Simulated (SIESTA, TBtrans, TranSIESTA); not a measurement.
# Green-function transport: Pd(111) with the stacking steps -, first of a series

Aim: the trend of the conductance over a series that starts from Pd(111) with the stacking steps -. The current runs along the third cell vector; the first and last atoms are layers of the leads.

Calculated with SIESTA 5.4.2, TranSIESTA 5.4.2 and TBtrans 5.4.2; PBE, numerical atomic orbitals (DZP), PseudoDojo norm-conserving files converted to PSML; Green functions with half-infinite leads, in the first sound run; inputs show where later runs differ.

In doubt: a PseudoDojo file used here is known to give poor structures and forces, which bears on pressures, cells, forces and phonons.

## (1) The starting structure

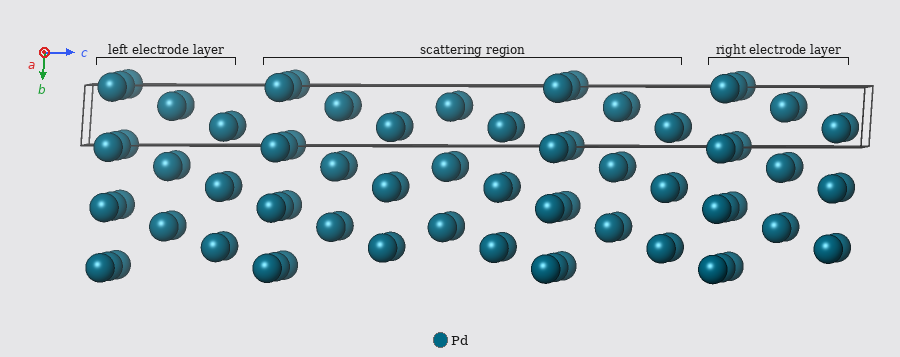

Start, viewed from the side, with the c axis across the page; palladium blue. 2×3×1 cells are drawn. Some periodic images of atoms are drawn too.

The cell holds 14 atoms: 14 Pd. Cell: a = 2.786 Å, b = 2.786 Å, c = 31.847 Å, α = 90.0°, β = 90.0°, γ = 60.0°. Regions: left electrode layer, 3 atoms (3 Pd); scattering region, 8 atoms (8 Pd); right electrode layer, 3 atoms (3 Pd). The structure's axis is c.

Coordinates:

```cif
data_structure
_symmetry_space_group_name_H-M 'P 1'
_symmetry_Int_Tables_number 1
_cell_length_a 2.7860
_cell_length_b 2.7860
_cell_length_c 31.8466
_cell_angle_alpha 90.000
_cell_angle_beta 90.000
_cell_angle_gamma 60.000
_cell_volume 214.07
loop_
_atom_site_label
_atom_site_type_symbol
_atom_site_fract_x
_atom_site_fract_y
_atom_site_fract_z
_atom_site_occupancy
Pd1 Pd 0.00000 0.00000 0.03571 1
Pd2 Pd 0.33333 0.33333 0.10714 1
Pd3 Pd 0.66667 0.66667 0.17857 1
Pd4 Pd 0.00000 0.00000 0.25000 1
Pd5 Pd 0.33333 0.33333 0.32143 1
Pd6 Pd 0.66667 0.66667 0.39286 1
Pd7 Pd 0.33333 0.33333 0.46429 1
Pd8 Pd 0.66667 0.66667 0.53571 1
Pd9 Pd 0.00000 0.00000 0.60714 1
Pd10 Pd 0.33333 0.33333 0.67857 1
Pd11 Pd 0.66667 0.66667 0.75000 1
Pd12 Pd 0.00000 0.00000 0.82143 1
Pd13 Pd 0.33333 0.33333 0.89286 1
Pd14 Pd 0.66667 0.66667 0.96429 1
```

## (2) One principal layer of the lead

The half-infinite leads enter through self-energies, which come from the Hamiltonian of one bulk principal layer. This run also gives the lead's Fermi level, to which the junction is matched.

The input, ELEC.fdf:

```
SystemLabel ELEC
NumberOfAtoms 3
NumberOfSpecies 1
%block ChemicalSpeciesLabel
  1 46 Pd
%endblock ChemicalSpeciesLabel
LatticeConstant 1.0 Ang
%block LatticeVectors
  2.786001 0.000000 0.000000
  1.393000 2.412747 0.000000
  0.000000 0.000000 6.824280
%endblock LatticeVectors
AtomicCoordinatesFormat Ang
%block AtomicCoordinatesAndAtomicSpecies
  0.000000 0.000000 1.137380 1
  1.393000 0.804249 3.412140 1
  2.786001 1.608498 5.686900 1
%endblock AtomicCoordinatesAndAtomicSpecies
XC.Functional GGA
XC.Authors PBE
PAO.BasisSize DZP
PAO.EnergyShift 0.01 Ry
PAO.SplitNorm 0.15
Mesh.Cutoff 300 Ry
ElectronicTemperature 300 K
Spin non-polarized
MaxSCFIterations 200
SCF.MustConverge true
SCF.DM.Tolerance 0.0001
SCF.H.Tolerance 0.001 eV
SCF.Mixer.Method Pulay
SCF.Mixer.Weight 0.05
SCF.Mixer.History 10
WriteMullikenPop 1
%block kgrid.MonkhorstPack
  10 0 0 0.0
  0 10 0 0.0
  0 0 14 0.0
%endblock kgrid.MonkhorstPack
Diag.ParallelOverK true
TS.HS.Save true
TS.DE.Save true
```

Started as:

```console
$ OMP_NUM_THREADS=1 mpirun -n 4 siesta ELEC.fdf > s0.lead.out
```

What it wrote:

```text
[set-up: chosen lines alone; mixer, timer, moment and ruler lines and repeats of a warning are left out throughout]
                           *  WELCOME TO SIESTA  *
reinit: Reading from file ELEC.fdf
reinit: System Label: ELEC
Semicore shell(s) with  8 electrons included in the valence for Pd
%block PAO.Basis                 # Define Basis set
# WARNING: This information might be incomplete!
Pd                    5                    # Species label, number of l-shells
 n=4   0   1                         # n, l, Nzeta
   2.568
   1.000
 n=5   0   2                         # n, l, Nzeta
   7.504      5.540
   1.000      1.000
 n=4   1   1                         # n, l, Nzeta
   2.914
   1.000
 n=5   1   1                         # n, l, Nzeta
   7.504
   1.000
 n=4   2   2                         # n, l, Nzeta
   4.908      3.224
   1.000      1.000
%endblock PAO.Basis
siesta: System type = bulk
initatomlists: Number of atoms, orbitals, and projectors:      3    57    54
redata: Spin configuration                          = none
redata: Mesh Cutoff                                 =   300.0000 Ry
redata: Max. number of SCF Iter                     =      200
Total number of electrons:    54.000000
siesta: k-grid: Number of k-points = 760
Attempting to read DM from file... Failed...
InitMesh: MESH = 30 x 30 x 72 = 64800
InitMesh: Mesh cutoff (required, used) =   300.000   307.647 Ry
[...]
iscf     Eharris(eV)        E_KS(eV)     FreeEng(eV)     dDmax    Ef(eV) dHmax(eV)
   scf:    1   -11043.822551   -11057.006564   -11057.020491  0.466799 -4.830338  2.651749
   scf:    2   -11057.279041   -11057.145696   -11057.159719  0.017934 -4.917323  2.316602
   scf:    3   -11057.750718   -11057.587485   -11057.602744  0.120568 -5.520230  0.020964
   scf:    4   -11057.587573   -11057.587562   -11057.602914  0.002097 -5.517537  0.024881
   scf:    5   -11057.587169   -11057.587368   -11057.602999  0.001502 -5.534714  0.002338
   scf:    6   -11057.587329   -11057.587354   -11057.602987  0.000699 -5.532113  0.014053
   scf:    7   -11057.587351   -11057.587355   -11057.603001  0.000566 -5.535559  0.002751
   scf:    8   -11057.587356   -11057.587356   -11057.602999  0.000130 -5.534805  0.005390
   scf:    9   -11057.587353   -11057.587355   -11057.603001  0.000260 -5.536613  0.000111
mix: Pulay -- inversion failed, > SVD [rank/size] 4 / 8
   scf:   10   -11057.587355   -11057.587355   -11057.603001  0.000006 -5.536642  0.000002
SCF Convergence by DM+H criterion
max |DM_out - DM_in|         :     0.0000058419
max |H_out - H_in|      (eV) :     0.0000022535
SCF cycle converged after 10 iterations
[...]
siesta: E_KS(eV) =           -11057.5874
[...]
Max    0.000001    constrained
[...]
siesta: Final energy (eV):
siesta:  Band Struct. =   -1772.192096
siesta:       Kinetic =    3703.167175
siesta:       Hartree =    2155.669527
siesta:         Edftu =       0.000000
siesta:       Eso     =       0.000000
siesta:    Ext. field =       0.000000
siesta:         Exch. =   -1627.857850
siesta:         Corr. =     -97.881818
siesta:     Bulk bias =       0.000000
siesta:   Exch.-corr. =   -1725.739668
siesta:  Ion-electron =   -8359.874570
siesta:       Ion-ion =   -6830.809819
siesta:       Ekinion =       0.000000
siesta: D3 dispersion =       0.000000
siesta:         Total =  -11057.587355
siesta:         Fermi =      -5.536642
[...]
WARNING: BASIS_ENTHALPY and BASIS_HARRIS_ENTHALPY files are deprecated. They will be removed in future releases.
[...]
Mulliken Atomic Populations:
Atom #   charge [q] valence [e]  Species
     1    -0.000000   18.000000  Pd
     2     0.000000   18.000000  Pd
     3     0.000000   18.000000  Pd
--------------------
 Total    -0.000000
[...]
Job completed
Job completed
```

Elapsed: 11 s, on 4 MPI ranks of Arm Neoverse V1, shared host; peak memory 0.68 GiB.

This step gave:

| Item | Value |
| --- | --- |
| free energy | -11057.6030 eV |
| Fermi energy | -5.537 eV |
| orbitals | 57 |
| largest coupling past the next principal layer | 0 eV |

SIESTA lists orbital radii in bohr. The longest on the lead's atoms, 7.50 bohr, is 3.97 Å, so two such orbitals overlap up to 7.94 Å; the nearest atoms of layers two apart are 9.24 Å apart. The projectors of the pseudopotentials let the Hamiltonian reach a little farther than the overlap.

The open system couples each principal layer to its neighbours alone. The stored Hamiltonian has no element past the next layer.

## (3) The junction at zero bias, 14 atoms, case reversed stacking steps 1

This step: PBE, numerical atomic orbitals (DZP), PseudoDojo norm-conserving files converted to PSML; open system by non-equilibrium Green functions (TranSIESTA 5.4.2).

Now the junction itself. A periodic cycle gives a start, then the density is found from Green functions with open boundaries, summed on a complex contour that starts below the deepest valence shell.

The input, DEV.fdf:

```
SystemLabel DEV
NumberOfAtoms 14
NumberOfSpecies 1
%block ChemicalSpeciesLabel
  1 46 Pd
%endblock ChemicalSpeciesLabel
LatticeConstant 1.0 Ang
%block LatticeVectors
  2.786001 0.000000 0.000000
  1.393000 2.412747 0.000000
  0.000000 0.000000 31.846641
%endblock LatticeVectors
AtomicCoordinatesFormat Ang
%block AtomicCoordinatesAndAtomicSpecies
  0.000000 0.000000 1.137380 1
  1.393000 0.804249 3.412140 1
  2.786001 1.608498 5.686900 1
  0.000000 0.000000 7.961660 1
  1.393000 0.804249 10.236420 1
  2.786001 1.608498 12.511180 1
  1.393000 0.804249 14.785940 1
  2.786001 1.608498 17.060700 1
  0.000000 0.000000 19.335461 1
  1.393000 0.804249 21.610221 1
  2.786001 1.608498 23.884981 1
  0.000000 0.000000 26.159741 1
  1.393000 0.804249 28.434501 1
  2.786001 1.608498 30.709261 1
%endblock AtomicCoordinatesAndAtomicSpecies
XC.Functional GGA
XC.Authors PBE
PAO.BasisSize DZP
PAO.EnergyShift 0.01 Ry
PAO.SplitNorm 0.15
Mesh.Cutoff 300 Ry
ElectronicTemperature 300 K
Spin non-polarized
MaxSCFIterations 200
SCF.MustConverge true
SCF.DM.Tolerance 0.002
SCF.H.Tolerance 0.03 eV
TS.SCF.DM.Tolerance 0.0001
TS.SCF.H.Tolerance 2.205e-04 Ry
SCF.Mixer.Method Pulay
SCF.Mixer.Weight 0.05
SCF.Mixer.History 10
WriteMullikenPop 1
%block kgrid.MonkhorstPack
  10 0 0 0.0
  0 10 0 0.0
  0 0 2 0.0
%endblock kgrid.MonkhorstPack
%block TS.Elecs
  Left
  Right
%endblock TS.Elecs
%block TS.Elec.Left
  HS ELEC.TSHS
  DM-init bulk
  chemical-potential Left
  semi-inf-direction -A3
  electrode-position 1
  bulk true
  Eta 0.0001 eV
  Out-of-core true
  tbt.Out-of-core false
%endblock TS.Elec.Left
%block TS.Elec.Right
  HS ELEC.TSHS
  DM-init bulk
  chemical-potential Right
  semi-inf-direction +A3
  electrode-position end -1
  bulk true
  Eta 0.0001 eV
  Out-of-core true
  tbt.Out-of-core false
%endblock TS.Elec.Right
%block TS.ChemPots
  Left
  Right
%endblock TS.ChemPots
%block TS.ChemPot.Left
  mu V/2
  contour.eq
    begin
      C-Left
      T-Left
    end
%endblock TS.ChemPot.Left
%block TS.Contour.C-Left
  part circle
  from -110.0 eV + V/2 to -10 kT + V/2
  points 40
  method g-legendre
%endblock TS.Contour.C-Left
%block TS.Contour.T-Left
  part tail
  from prev to inf
  points 10
  method g-fermi
%endblock TS.Contour.T-Left
%block TS.ChemPot.Right
  mu -V/2
  contour.eq
    begin
      C-Right
      T-Right
    end
%endblock TS.ChemPot.Right
%block TS.Contour.C-Right
  part circle
  from -110.0 eV - V/2 to -10 kT - V/2
  points 40
  method g-legendre
%endblock TS.Contour.C-Right
%block TS.Contour.T-Right
  part tail
  from prev to inf
  points 10
  method g-fermi
%endblock TS.Contour.T-Right
TS.Elecs.Neglect.Principal true
TS.Contours.Eq.Pole 2.5 eV
%block TS.Contours.nEq
  neq
%endblock TS.Contours.nEq
%block TS.Contour.nEq.neq
  part line
  from -|V|/2 - 5 kT to |V|/2 + 5 kT
  delta 0.02 eV
  method mid-rule
%endblock TS.Contour.nEq.neq
Diag.ParallelOverK true
SaveElectrostaticPotential true
DM.UseSaveDM true
SolutionMethod transiesta
TS.Voltage 0 eV
TS.SCF.dQ.Converge false
TS.Contours.nEq.Eta 0.005 eV
```

Started as:

```console
$ OMP_NUM_THREADS=1 mpirun -n 4 siesta DEV.fdf > s0.scf0.out
```

What it wrote:

```text
[set-up: chosen lines alone; mixer, timer, moment and ruler lines and repeats of a warning are left out throughout]
                           *  WELCOME TO SIESTA  *
reinit: Reading from file DEV.fdf
reinit: System Label: DEV
Semicore shell(s) with  8 electrons included in the valence for Pd
# WARNING: This information might be incomplete!
siesta: System type = bulk
initatomlists: Number of atoms, orbitals, and projectors:     14   266   252
redata: Spin configuration                          = none
redata: Mesh Cutoff                                 =   300.0000 Ry
redata: Max. number of SCF Iter                     =      200
Total number of electrons:   252.000000
siesta: k-grid: Number of k-points = 116
Electrode: Left has very few k-points in the semi-infinite direction, at least 20 is recommended.
ts: Voltage                                         =    0.0000 Volts
ts: Electronic temperature                          =  300.000000 K
ts: Solution method                                 =    BTD
ts:           >> Electrodes <<
ts: >> Left
ts:   Semi-infinite direction for electrode         = negative wrt. E3
ts:   Chemical shift                                =    0.000000 eV
ts:   Electronic temperature                        =  300.000000 K
ts:   Bulk H, S in electrode region                 =    T
ts: >> Right
ts:   Semi-infinite direction for electrode         = positive wrt. E3
ts:   Chemical shift                                =    0.000000 eV
ts:   Electronic temperature                        =  300.000000 K
ts:   Bulk H, S in electrode region                 =    T
ts:            >> Residual contour <<
ts:    Number of poles                              =   16
ts:          >> Equilibrium contour <<
 Left principal cell is perfect!
 Right principal cell is perfect!
Attempting to read DM, EDM from TSDE file... Failed...
Attempting to read DM from file... Failed...
transiesta: Initialization run using siesta
InitMesh: MESH = 30 x 30 x 360 = 324000
InitMesh: Mesh cutoff (required, used) =   300.000   353.167 Ry
[...]
iscf     Eharris(eV)        E_KS(eV)     FreeEng(eV)     dDmax    Ef(eV) dHmax(eV)
   scf:    1   -51537.051340   -51599.069548   -51599.139225  0.466740 -4.835859  6.118262
   scf:    2   -51090.638361   -51433.471222   -51433.537188  0.124507 -4.784899229.905014
   scf:    3   -51654.512874   -51576.454008   -51576.527038  0.059300 -4.909508 87.799187
   scf:    4   -51603.815815   -51594.432563   -51594.503886  0.030332 -4.975366 41.899643
   scf:    5   -51578.660348   -51596.892635   -51596.965613  0.128775 -5.686293 29.165083
   scf:    6   -51597.375769   -51597.554278   -51597.627316  0.023939 -5.798521 34.419847
   scf:    7   -51598.662813   -51598.484178   -51598.557407  0.007802 -5.793896 24.970216
   scf:    8   -51603.110558   -51601.678159   -51601.752401  0.014991 -5.800377  6.901735
   scf:    9   -51602.085811   -51601.941172   -51602.015611  0.004234 -5.799673  2.703535
   scf:   10   -51602.013025   -51601.987674   -51602.062181  0.002194 -5.791836  0.785901
   scf:   11   -51602.004200   -51601.999227   -51602.073835  0.001246 -5.793381  0.453775
   scf:   12   -51601.985305   -51601.995288   -51602.070082  0.001077 -5.797146  1.286173
[... 38 further cycles ...]
ts-scf:   34   -59209.774999   -59209.816901   -59209.816901  0.000827 -5.830880  0.032711
ts-q:         D        E1        C1        E2        C2         dQ
ts-q:   143.576    53.576     0.425    53.576     0.425  0.179E-02
ts-scf:   35   -59209.764942   -59209.790961   -59209.790961  0.001542 -5.830880  0.051239
ts-q:   143.576    53.576     0.425    53.576     0.425  0.178E-02
ts-scf:   36   -59209.814863   -59209.802925   -59209.802925  0.003628 -5.830880  0.025470
ts-q:   143.575    53.576     0.425    53.576     0.425  0.898E-03
ts-scf:   37   -59209.723387   -59209.763290   -59209.763290  0.000524 -5.830880  0.020628
ts-q:   143.575    53.576     0.425    53.576     0.424  0.181E-03
ts-scf:   38   -59209.702230   -59209.732870   -59209.732870  0.001093 -5.830880  0.012253
ts-q:   143.575    53.576     0.425    53.576     0.424  0.305E-03
ts-scf:   39   -59209.738712   -59209.735773   -59209.735773  0.000685 -5.830880  0.015941
ts-q:   143.575    53.576     0.425    53.576     0.425  0.573E-03
ts-scf:   40   -59209.762477   -59209.749085   -59209.749085  0.000630 -5.830880  0.018509
ts-q:   143.575    53.576     0.425    53.576     0.424  0.354E-03
ts-scf:   41   -59209.734132   -59209.741644   -59209.741644  0.001360 -5.830880  0.008484
ts-q:   143.575    53.576     0.425    53.576     0.424  0.275E-03
ts-scf:   42   -59209.743653   -59209.742660   -59209.742660  0.000466 -5.830880  0.003295
ts-q:   143.575    53.576     0.425    53.576     0.424  0.431E-03
ts-scf:   43   -59209.769426   -59209.756020   -59209.756020  0.000590 -5.830880  0.002714
ts-q:   143.575    53.576     0.425    53.576     0.424  0.366E-03
ts-scf:   44   -59209.750939   -59209.753489   -59209.753489  0.000150 -5.830880  0.003170
ts-q:   143.575    53.576     0.425    53.576     0.424  0.309E-03
ts-scf:   45   -59209.747614   -59209.750560   -59209.750560  0.000052 -5.830880  0.002450
SCF Convergence by DM+H criterion
max |DM_out - DM_in|         :     0.0000518195
max |H_out - H_in|      (eV) :     0.0024501411
     Q(TS) - Q(dev)          :     0.0003091654
SCF cycle converged after 45 iterations
[...]
siesta: E_KS(eV) =           -51602.0140
[...]
Max    0.085380    constrained
[...]
Max    0.085380    constrained
[...]
transiesta: Charge distribution, target =    252.00000
Total charge                  [Q]  :    252.00031
Device                        [D]  :    143.57494
Left                          [E1] :    53.57590
Left                 / device [C1] :     0.42498
Right                         [E2] :    53.57590
Right                / device [C2] :     0.42449
Other                         [O]  :      0.42410
Excess charge                [dQ]  :  3.09165E-04
[...]
siesta: Final energy (eV):
siesta:  Band Struct. =   -8344.418593
siesta:       Kinetic =   17282.334512
siesta:       Hartree =    9985.820003
siesta:         Edftu =       0.000000
siesta:       Eso     =       0.000000
siesta:    Ext. field =       0.000000
siesta:         Exch. =   -7596.777118
siesta:         Corr. =    -456.778695
siesta:     Bulk bias =       0.000000
siesta:   Exch.-corr. =   -8053.555813
siesta:  Ion-electron =  -38939.717671
siesta:       Ion-ion =  -31876.895053
siesta:       Ekinion =       0.000000
siesta: D3 dispersion =       0.000000
siesta:         Total =  -51602.014021
ts:         E-dN  =       0.000000
ts:     Band Stru =   -4777.972725
ts:       Kinetic =    9879.556178
ts:      Ion-elec =  -39144.675875
ts:         Total =  -59209.750560
siesta:         Fermi =      -5.830880
siesta: Atomic forces (eV/Ang):
siesta:      1    0.000000    0.000000   -0.000025
siesta:      2    0.000001   -0.000000   -0.020325
siesta:      3   -0.000019   -0.000010    0.029055
siesta:      4   -0.000002   -0.000001   -0.020403
siesta:      5   -0.000007   -0.000004   -0.085380
siesta:      6    0.000035    0.000020   -0.066355
siesta:      7   -0.000035   -0.000020    0.066235
siesta:      8    0.000006    0.000004    0.083368
siesta:      9    0.000007    0.000004   -0.005598
siesta:     10    0.000002    0.000000   -0.000933
siesta:     11    0.000006    0.000005    0.020132
siesta:     12    0.000005    0.000002   -0.016190
siesta:     13    0.000001   -0.000000    0.014720
siesta:     14   -0.000001   -0.000000    0.000004
siesta: ----------------------------------------
siesta:    Tot   -0.000002   -0.000001   -0.001695
[...]
WARNING: BASIS_ENTHALPY and BASIS_HARRIS_ENTHALPY files are deprecated. They will be removed in future releases.
[...]
Mulliken Atomic Populations:
Atom #   charge [q] valence [e]  Species
     1     0.000001   17.999999  Pd
     2     0.000035   17.999965  Pd
     3    -0.000477   18.000477  Pd
     4     0.000557   17.999443  Pd
     5     0.000229   17.999771  Pd
     6    -0.000387   18.000387  Pd
     7    -0.000569   18.000569  Pd
     8     0.000340   17.999660  Pd
     9    -0.000466   18.000466  Pd
    10     0.000395   17.999605  Pd
    11     0.000227   17.999773  Pd
    12    -0.000161   18.000161  Pd
    13    -0.000032   18.000032  Pd
    14     0.000000   18.000000  Pd
--------------------
 Total    -0.000309
[...]
Job completed
Job completed
```

Elapsed: 5.2 min, on 4 MPI ranks; peak memory 0.96 GiB.

Numbers from this step:

| Property | Result |
| --- | --- |
| orbitals | 266 |
| excess charge of the open region | 3.09e-4 e |

The open region is not held to a fixed charge; it ends 3.1e-4 electron over neutrality, which is small.

(Part 1 of 4 ends here.)

[Logs are printed without paths, hosts, clocks, repeated set-up lines and the standing remarks that a program may print on its own settings, such as how far it seeks lower states.]

[Hosts, paths, dates, database ids (printed as entryN), source tags and the programs' standing remarks are cut or masked in the printed files.]

[The hand estimate by Mott's formula is printed only where it lies within 25 % of the full integral.]
